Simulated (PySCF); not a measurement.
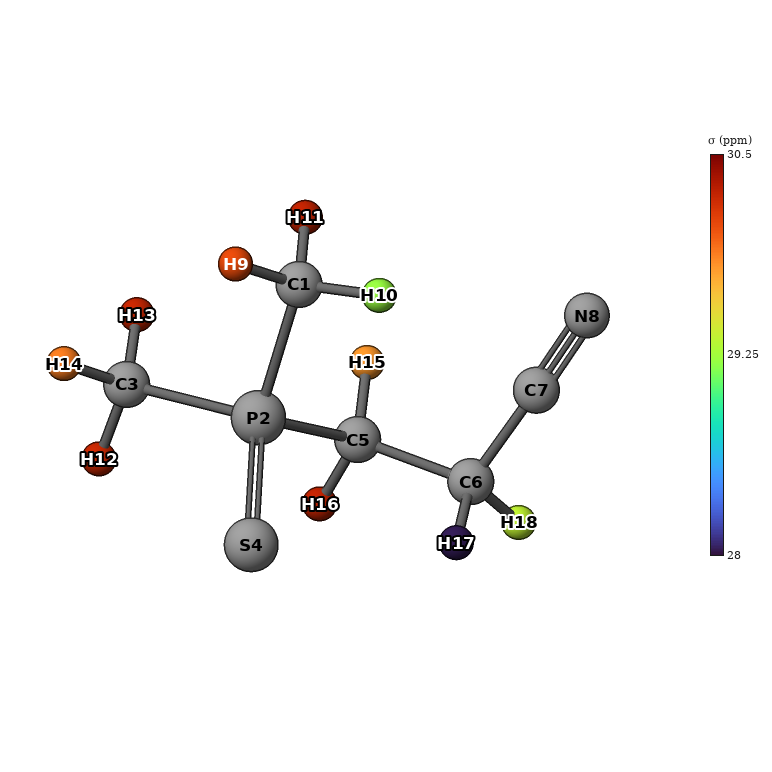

Atoms are coloured by their isotropic NMR shieldings (H only, the others grey). Computed geometry: GFN2-xTB optimisation. No frequency run is at hand to confirm it as a minimum. Level of theory: GIAO PBE0/pcSseg-1 NMR shielding, non-relativistic, gas phase (PySCF 2.14.0).

> Which H atom is the most shielded (lowest chemical shift)?

H11, H16 (30.25 ppm).

> Which H atom is the least shielded (highest chemical shift)?

H17 (28.04 ppm).

> How wide is the range of H shifts?

2.21 ppm.

Give the isotropic NMR shieldings of the H atoms atom by atom.

| atom | σ (ppm) |
| --- | --- |
| H9 | 30.05 |
| H10 | 29.22 |
| H11 | 30.25 |
| H12 | 30.22 |
| H13 | 30.23 |
| H14 | 29.88 |
| H15 | 29.79 |
| H16 | 30.25 |
| H17 | 28.04 |
| H18 | 29.36 |

The geometry is semi-empirical. Around P such bond lengths and angles can be off by a tenth of an ångström or more and by several degrees, and values that hang on the shape move with them.

Timing: the PBE0/pcSseg-1 NMR shielding run behind this (18 atoms in its input) needed 2.1 min (wall time) on one thread (processor not recorded).
